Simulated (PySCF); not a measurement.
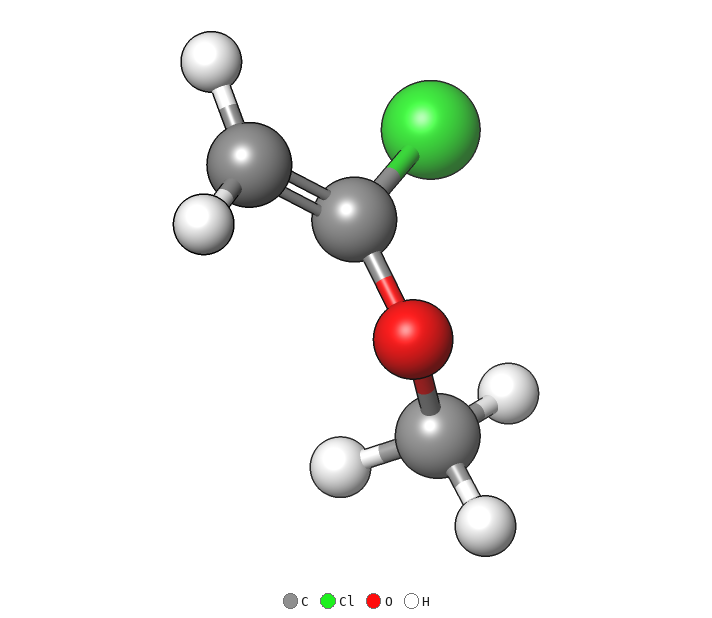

The geometry was computed by an optimisation with PBE0-D3(BJ)/def2-SVP. No frequency run is at hand to confirm it as a minimum. Program: PySCF 2.14.0.

Compare lowest singlet excitation (eV) at these levels: B3LYP/def2-SVPD; BHandHLYP/def2-SVPD; CAM-B3LYP/def2-SVPD; HF/def2-SVPD; LC-wPBE/def2-SVPD; LDA/def2-SVPD; PBE/def2-SVPD; PBE0/6-31G*; PBE0/def2-SVP; PBE0/def2-SVPD; PBE0/def2-TZVP; ωB97X-D/def2-SVPD.

| level | lowest singlet excitation (eV) |
| --- | --- |
| B3LYP/def2-SVPD | 6.00 |
| BHandHLYP/def2-SVPD | 6.50 |
| CAM-B3LYP/def2-SVPD | 6.34 |
| HF/def2-SVPD | 7.07 |
| LC-wPBE/def2-SVPD | 6.70 |
| LDA/def2-SVPD | 5.71 |
| PBE/def2-SVPD | 5.66 |
| PBE0/6-31G* | 6.38 |
| PBE0/def2-SVP | 6.75 |
| PBE0/def2-SVPD | 6.19 |
| PBE0/def2-TZVP | 6.31 |
| ωB97X-D/def2-SVPD | 6.43 |

Cost: 11 timed runs behind this (inputs of 10 atoms) needed 5.7 to 33 s of wall time each (median 21 s), on one thread (processor not recorded). Of these: TDDFT PBE0/6-31G*, 5.7 s; TDDFT LC-wPBE/def2-SVPD, 33 s. Each time covers all that its run computed.
